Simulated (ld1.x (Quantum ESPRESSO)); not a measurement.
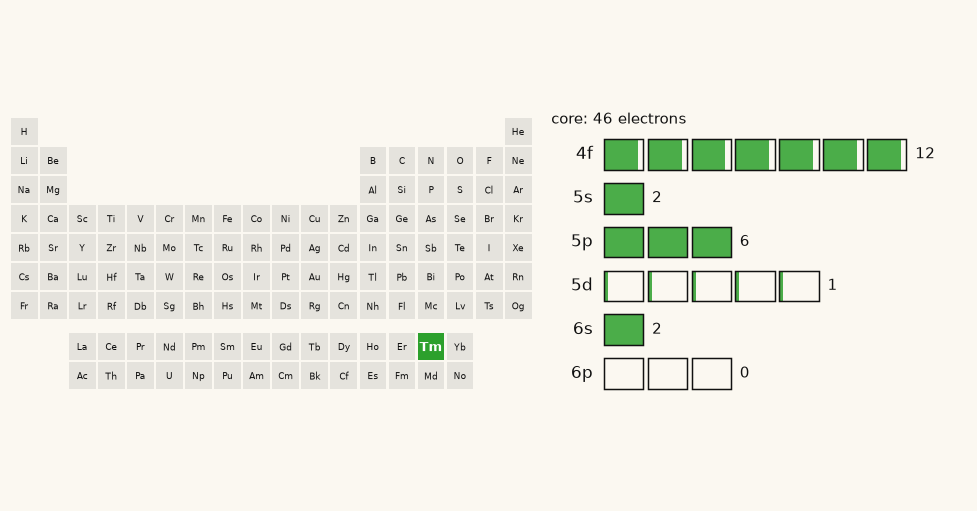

*Left, the place of thulium in the periodic table; right, the valence shells of the reference configuration: a box for each of the 2l + 1 orbitals, shaded by the share of the shell that is filled, with the electron count at the right.*

Pseudopotential generation for Tm (part 1 of 2)

Thulium (Tm, Z = 69), core [Kr] 4d10, reference valence 4f12 5s2 5p6 5d1 6s2 6p0, valence charge 23. Computed at this level: PAW potential, PBE, fully relativistic, made with ld1.x (Quantum ESPRESSO) 7.5.

## The input
```
 &input
   title='Tm', zed=69., rel=2, dft='PBE', iswitch=3,
   config='[Xe] 4f12 5d1 6s2 6p0', rel_dist='average',
   nld=7, rlderiv=3.50, eminld=-6.0, emaxld=5.0, deld=0.02
 /
 &inputp
   pseudotype=3, lpaw=.true., tm=.true., lloc=-1, rcloc=0.95,
   nlcc=.false.,
   which_augfun='BESSEL', rmatch_augfun=0.55,
   file_pseudopw='Tm.UPF', file_wfcaegen='ae.wfc', file_wfcncgen='nc.wfc', file_beta='beta', file_chi='chi', file_wfcusgen='us.wfc'
 /
8
5S  1  0   2.00   0.00  1.55  1.75  0.0
6S  2  0   2.00   0.00  1.55  1.75  0.0
5P  2  1   6.00   0.00  2.20  3.22  0.0
6P  3  1   0.00   0.00  2.20  3.22  0.0
5D  3  2   1.00   0.00  2.95  3.20  0.0
5D  3  2   0.00   2.15  2.95  3.20  0.0
4F  4  3  12.00   0.00  0.60  0.70  0.0
4F  4  3   0.00   1.85  0.60  0.70  0.0
 &test
   configts(1)='4f12 5s2 5p6 5d1 6s2 6p0'
 /
```

## Input of the test run
```
 &input
   title='Tm', zed=69., rel=2, dft='PBE', iswitch=2,
   config='[Xe] 4f12 5d1 6s2 6p0', rel_dist='average'
 /
 &test
   file_pseudo='Tm.UPF', nconf=8,
   configts(1)='4f12 5s2 5p6 5d1 6s2 6p0',
   configts(2)='4f13 5s2 5p6 5d0 6s2 6p0',
   configts(3)='4f13 5s2 5p6 5d0 6s1 6p0',
   configts(4)='4f13 5s2 5p6 5d0 6s0 6p0',
   configts(5)='4f13 5s2 5p6 5d1 6s1 6p0',
   configts(6)='4f13 5s2 5p6 5d1 6s0 6p0',
   configts(7)='4f13 5s2 5p6 5d0 6s1 6p1',
   configts(8)='4f13 5s2 5p6 5d0 6s0 6p1'
 /
```

Run as:
```bash
ld1.x < Tm.in > Tm.out
```

## Log
```
     Program LD1 v.7.5
     --------------------------- All-electron run ----------------------------

     Tm
     dirac relativistic calculation

     atomic number is 69.00
     dft =PBE   lsd =0 sic =0 latt =0  beta=0.20 tr2=1.0E-14
     Exchange-correlation= PBE
                           (   1   4   3   4   0   0   0)
     mesh =1269 r(mesh) = 101.07810 a.u. xmin = -7.00 dx = 0.01250
     1 Ry =  13.60569312 eV, c = 137.03599908

     n l j   nl                  e(Ry)          e(Ha)          e(eV)
     Spin orbit split results
     1 0 0.5 1S 1( 2.00)     -4353.0356     -2176.5178    -59226.0672
     2 0 0.5 2S 1( 2.00)      -734.4264      -367.2132     -9992.3797
     2 1 0.5 2P 1( 2.00)      -699.9675      -349.9838     -9523.5434
     2 1 1.5 2P 1( 4.00)      -627.9237      -313.9619     -8543.3373
     3 0 0.5 3S 1( 2.00)      -165.5173       -82.7586     -2251.9776
     3 1 0.5 3P 1( 2.00)      -150.3712       -75.1856     -2045.9042
     3 1 1.5 3P 1( 4.00)      -135.1600       -67.5800     -1838.9458
     4 0 0.5 4S 1( 2.00)       -33.0553       -16.5276      -449.7400
     4 1 0.5 4P 1( 2.00)       -26.9642       -13.4821      -366.8671
     4 1 1.5 4P 1( 4.00)       -23.5216       -11.7608      -320.0279
     3 2 1.5 3D 1( 4.00)      -109.3509       -54.6755     -1487.7953
     3 2 2.5 3D 1( 6.00)      -106.0276       -53.0138     -1442.5795
     5 0 0.5 5S 1( 2.00)        -4.2292        -2.1146       -57.5417
     5 1 0.5 5P 1( 2.00)        -2.5508        -1.2754       -34.7054
     5 1 1.5 5P 1( 4.00)        -2.1052        -1.0526       -28.6425
     4 2 1.5 4D 1( 4.00)       -13.5050        -6.7525      -183.7451
     4 2 2.5 4D 1( 6.00)       -12.8770        -6.4385      -175.2004
     4 3 2.5 4F 1( 5.14)        -0.7531        -0.3766       -10.2469
     4 3 3.5 4F 1( 6.86)        -0.6600        -0.3300        -8.9795
     5 2 1.5 5D 1( 0.40)        -0.1589        -0.0794        -2.1619
     5 2 2.5 5D 1( 0.60)        -0.1364        -0.0682        -1.8561
     6 0 0.5 6S 1( 2.00)        -0.3302        -0.1651        -4.4926
     6 1 0.5 6P 1( 0.00)        -0.1141        -0.0571        -1.5530
     6 1 1.5 6P 1( 0.00)        -0.0923        -0.0461        -1.2556
     Averaged results
     1 0     1S 1( 2.00)     -4353.0356     -2176.5178    -59226.0672
     2 0     2S 1( 2.00)      -734.4264      -367.2132     -9992.3797
     2 1     2P 1( 6.00)      -651.9383      -325.9692     -8870.0727
     3 0     3S 1( 2.00)      -165.5173       -82.7586     -2251.9776
     3 1     3P 1( 6.00)      -140.2304       -70.1152     -1907.9319
     4 0     4S 1( 2.00)       -33.0553       -16.5276      -449.7400
     4 1     4P 1( 6.00)       -24.6692       -12.3346      -335.6410
     3 2     3D 1(10.00)      -107.3570       -53.6785     -1460.6658
     5 0     5S 1( 2.00)        -4.2292        -2.1146       -57.5417
     5 1     5P 1( 6.00)        -2.2537        -1.1269       -30.6634
     4 2     4D 1(10.00)       -13.1282        -6.5641      -178.6183
     4 3     4F 1(12.00)        -0.6999        -0.3500        -9.5226
     5 2     5D 1( 1.00)        -0.1454        -0.0727        -1.9784
     6 0     6S 1( 2.00)        -0.3302        -0.1651        -4.4926
     6 1     6P 1( 0.00)        -0.0996        -0.0498        -1.3547

     final scf error:  7.6E-15 reached in  35 iterations

     Etot =  -27163.980060 Ry,  -13581.990030 Ha, -369584.776691 eV

     Ekin =   30085.914323 Ry,   15042.957162 Ha,  409339.717608 eV
     Encl =  -67308.045491 Ry,  -33654.022746 Ha, -915772.611659 eV
     Eh   =   10631.165495 Ry,    5315.582748 Ha,  144644.375271 eV
     Exc  =    -573.014387 Ry,    -286.507194 Ha,   -7796.257910 eV

     normalization and overlap integrals

     s(1S/1S) =  1.000000  <r> =   0.0200  <r2> =    0.0005  r(max) =   0.0126
     s(2S/2S) =  1.000000  <r> =   0.0843  <r2> =    0.0085  r(max) =   0.0718
     s(2P/2P) =  1.000000  <r> =   0.0701  <r2> =    0.0061  r(max) =   0.0545
     s(2P/2P) =  1.000000  <r> =   0.0775  <r2> =    0.0073  r(max) =   0.0603
     s(3S/3S) =  1.000000  <r> =   0.2205  <r2> =    0.0557  r(max) =   0.2026
     s(3P/3P) =  1.000000  <r> =   0.2103  <r2> =    0.0515  r(max) =   0.1903
     s(3P/3P) =  1.000000  <r> =   0.2241  <r2> =    0.0583  r(max) =   0.2051
     s(4S/4S) =  1.000000  <r> =   0.4973  <r2> =    0.2795  r(max) =   0.4623
     s(4P/4P) =  1.000000  <r> =   0.5056  <r2> =    0.2913  r(max) =   0.4681
     s(4P/4P) =  1.000000  <r> =   0.5373  <r2> =    0.3287  r(max) =   0.4921
     s(3D/3D) =  1.000000  <r> =   0.1973  <r2> =    0.0458  r(max) =   0.1618
     s(3D/3D) =  1.000000  <r> =   0.2016  <r2> =    0.0477  r(max) =   0.1659
     s(5S/5S) =  1.000000  <r> =   1.2143  <r2> =    1.6610  r(max) =   1.0815
     s(5P/5P) =  1.000000  <r> =   1.3633  <r2> =    2.1157  r(max) =   1.1804
     s(5P/5P) =  1.000000  <r> =   1.4723  <r2> =    2.4718  r(max) =   1.2566
     s(4D/4D) =  1.000000  <r> =   0.5635  <r2> =    0.3688  r(max) =   0.4983
     s(4D/4D) =  1.000000  <r> =   0.5747  <r2> =    0.3835  r(max) =   0.5045
     s(4F/4F) =  1.000000  <r> =   0.7503  <r2> =    0.7460  r(max) =   0.4921
     s(4F/4F) =  1.000000  <r> =   0.7655  <r2> =    0.7816  r(max) =   0.4983
     s(5D/5D) =  1.000000  <r> =   2.8002  <r2> =    9.9548  r(max) =   1.8283
     s(5D/5D) =  1.000000  <r> =   2.9544  <r2> =   11.1373  r(max) =   1.8982
     s(6S/6S) =  1.000000  <r> =   3.7404  <r2> =   15.9579  r(max) =   3.1689
     s(6P/6P) =  1.000000  <r> =   5.1460  <r2> =   30.7783  r(max) =   4.1202
     s(6P/6P) =  1.000000  <r> =   5.5965  <r2> =   36.4169  r(max) =   4.4411

     ------------------------ End of All-electron run ------------------------

     --------------------- Generating PAW atomic setup --------------------

      Generating local potential from pseudized AE potential:
      Matching radius rcloc =   0.9500

      Local pseudo, rcloc= 0.943 Estimated cut-off energy=    27.90 Ry

      Computing core charge for PAW:

       r > 0.65 : true rho core
       r < 0.65 : rho core = a sin(br)/r    a=  77.97  b=   3.93

      Integrated core pseudo-charge :  18.45

     Fully relativistic calculation: |psi|^2

     Wfc 5S LC norm =  0.99967695 SC norm =  0.00032305 missing  0.00000000
     Speed at rcutus      0.650 a.u.,  v/c =  0.004743,  (v/c)^2 = -0.00002250

     Wfc 6S LC norm =  0.99996734 SC norm =  0.00003109 missing  0.00000157
     Speed at rcutus      0.329 a.u.,  v/c =  0.002402,  (v/c)^2 =  0.00000577

     Wfc 5P LC norm =  0.99974476 SC norm =  0.00025523 missing  0.00000001
     Speed at rcutus      0.134 a.u.,  v/c =  0.000978,  (v/c)^2 = -0.00000096

     Wfc 5P LC norm =  0.99977991 SC norm =  0.00022006 missing  0.00000004
     Speed at rcutus      0.162 a.u.,  v/c =  0.001184,  (v/c)^2 = -0.00000140

     Wfc 6P LC norm =  0.99998367 SC norm =  0.00001617 missing  0.00000016
     Speed at rcutus      0.334 a.u.,  v/c =  0.002438,  (v/c)^2 =  0.00000595

     Wfc 6P LC norm =  0.99998608 SC norm =  0.00001167 missing  0.00000225
     Speed at rcutus      0.297 a.u.,  v/c =  0.002169,  (v/c)^2 =  0.00000471

     Wfc 5D LC norm =  0.99993284 SC norm =  0.00006714 missing  0.00000002
     Speed at rcutus      0.346 a.u.,  v/c =  0.002525,  (v/c)^2 =  0.00000638

     Wfc 5D LC norm =  0.99993926 SC norm =  0.00005841 missing  0.00000233
     Speed at rcutus      0.359 a.u.,  v/c =  0.002618,  (v/c)^2 =  0.00000686

     Wfc 4F LC norm =  0.99929493 SC norm =  0.00070507 missing  0.00000000
     Speed at rcutus      5.272 a.u.,  v/c =  0.038474,  (v/c)^2 =  0.00148028

     Wfc 4F LC norm =  0.99931230 SC norm =  0.00068769 missing  0.00000002
     Speed at rcutus      5.273 a.u.,  v/c =  0.038482,  (v/c)^2 =  0.00148087
      Wfc-us  5S rcutus= 1.761  Estimated cut-off energy=    17.28 Ry
      Wfc-us  6S rcutus= 1.761  Estimated cut-off energy=    33.50 Ry
      Wfc-us  5P rcutus= 3.209  Estimated cut-off energy=     8.85 Ry
      Wfc-us  5P rcutus= 3.209  Estimated cut-off energy=     8.71 Ry
      Wfc-us  6P rcutus= 3.209  Estimated cut-off energy=     6.88 Ry
      Wfc-us  6P rcutus= 3.209  Estimated cut-off energy=     6.72 Ry
      Wfc-us  5D rcutus= 3.209  Estimated cut-off energy=    11.17 Ry
      Wfc-us  5D rcutus= 3.209  Estimated cut-off energy=    11.12 Ry
      Wfc-us  5D rcutus= 3.209  Estimated cut-off energy=    11.03 Ry
      Wfc-us  5D rcutus= 3.209  Estimated cut-off energy=    10.91 Ry
      Wfc-us  4F rcutus= 0.698  Estimated cut-off energy=   318.50 Ry
      Wfc-us  4F rcutus= 0.698  Estimated cut-off energy=   318.25 Ry
      Wfc-us  4F rcutus= 0.698  Estimated cut-off energy=   329.22 Ry
      Wfc-us  4F rcutus= 0.698  Estimated cut-off energy=   328.29 Ry

     Required augmentation: BESSEL   radius:    0.550000
     Suggested rho cutoff for augmentation: 509.82 Ry

     Estimated PAW energy = -949.372375 Ryd

     The PAW screened D coefficients
    26.24893     9.37754     0.00000     0.00000     0.00000     0.00000
     0.00000     0.00000     0.00000     0.00000     0.00000     0.00000
     0.00000     0.00000
     9.37754     3.37388     0.00000     0.00000     0.00000     0.00000
     0.00000     0.00000     0.00000     0.00000     0.00000     0.00000
     0.00000     0.00000
     0.00000     0.00000    -1.95257     0.00000    -0.27727     0.00000
     0.00000     0.00000     0.00000     0.00000     0.00000     0.00000
     0.00000     0.00000
     0.00000     0.00000     0.00000    -1.26772     0.00000    -0.22233
     0.00000     0.00000     0.00000     0.00000     0.00000     0.00000
     0.00000     0.00000
     0.00000     0.00000    -0.27727     0.00000     0.10967     0.00000
     0.00000     0.00000     0.00000     0.00000     0.00000     0.00000
     0.00000     0.00000
     0.00000     0.00000     0.00000    -0.22233     0.00000     0.05637
     0.00000     0.00000     0.00000     0.00000     0.00000     0.00000
     0.00000     0.00000
     0.00000     0.00000     0.00000     0.00000     0.00000     0.00000
    -0.04846     0.00000     0.06685     0.00000     0.00000     0.00000
     0.00000     0.00000
     0.00000     0.00000     0.00000     0.00000     0.00000     0.00000
     0.00000    -0.02645     0.00000     0.06884     0.00000     0.00000
     0.00000     0.00000
     0.00000     0.00000     0.00000     0.00000     0.00000     0.00000
     0.06685     0.00000     0.33160     0.00000     0.00000     0.00000
     0.00000     0.00000
     0.00000     0.00000     0.00000     0.00000     0.00000     0.00000
     0.00000     0.06884     0.00000     0.33441     0.00000     0.00000
     0.00000     0.00000
     0.00000     0.00000     0.00000     0.00000     0.00000     0.00000
     0.00000     0.00000     0.00000     0.00000    -9.62457     0.00000
    -6.45467     0.00000
     0.00000     0.00000     0.00000     0.00000     0.00000     0.00000
     0.00000     0.00000     0.00000     0.00000     0.00000    -9.36180
     0.00000    -6.35250
     0.00000     0.00000     0.00000     0.00000     0.00000     0.00000
     0.00000     0.00000     0.00000     0.00000    -6.45467     0.00000
    -4.31408     0.00000
     0.00000     0.00000     0.00000     0.00000     0.00000     0.00000
     0.00000     0.00000     0.00000     0.00000     0.00000    -6.35250
     0.00000    -4.29703

     The PAW descreened D coefficients (US)
   -30.54222   -10.50248     0.00000     0.00000     0.00000     0.00000
     0.00000     0.00000     0.00000     0.00000     0.00000     0.00000
     0.00000     0.00000
   -10.50248    -3.71898     0.00000     0.00000     0.00000     0.00000
     0.00000     0.00000     0.00000     0.00000     0.00000     0.00000
     0.00000     0.00000
     0.00000     0.00000    73.85835     0.00000    14.23343     0.00000
     0.00000     0.00000     0.00000     0.00000     0.00000     0.00000
     0.00000     0.00000
     0.00000     0.00000     0.00000    65.72342     0.00000    14.13693
     0.00000     0.00000     0.00000     0.00000     0.00000     0.00000
     0.00000     0.00000
     0.00000     0.00000    14.23343     0.00000    -0.10132     0.00000
     0.00000     0.00000     0.00000     0.00000     0.00000     0.00000
     0.00000     0.00000
     0.00000     0.00000     0.00000    14.13693     0.00000     1.07862
     0.00000     0.00000     0.00000     0.00000     0.00000     0.00000
     0.00000     0.00000
     0.00000     0.00000     0.00000     0.00000     0.00000     0.00000
    21.81219     0.00000    19.53906     0.00000     0.00000     0.00000
     0.00000     0.00000
     0.00000     0.00000     0.00000     0.00000     0.00000     0.00000
     0.00000    18.88168     0.00000    18.60400     0.00000     0.00000
     0.00000     0.00000
     0.00000     0.00000     0.00000     0.00000     0.00000     0.00000
    19.53906     0.00000    10.33396     0.00000     0.00000     0.00000
     0.00000     0.00000
     0.00000     0.00000     0.00000     0.00000     0.00000     0.00000
     0.00000    18.60400     0.00000    10.97454     0.00000     0.00000
     0.00000     0.00000
     0.00000     0.00000     0.00000     0.00000     0.00000     0.00000
     0.00000     0.00000     0.00000     0.00000     7.93283     0.00000
     5.49752     0.00000
     0.00000     0.00000     0.00000     0.00000     0.00000     0.00000
     0.00000     0.00000     0.00000     0.00000     0.00000     7.60397
     0.00000     5.29854
     0.00000     0.00000     0.00000     0.00000     0.00000     0.00000
     0.00000     0.00000     0.00000     0.00000     5.49752     0.00000
     4.45020     0.00000
     0.00000     0.00000     0.00000     0.00000     0.00000     0.00000
     0.00000     0.00000     0.00000     0.00000     0.00000     5.29854
     0.00000     4.29251

     ------------------- End of pseudopotential generation -------------------
```

(Continued in part 2.) Outcome of the run: generated; ld1.x warns of wrong node counts.

Time and hardware: the run behind this took 3.1 s of wall time on one thread (processor not recorded).
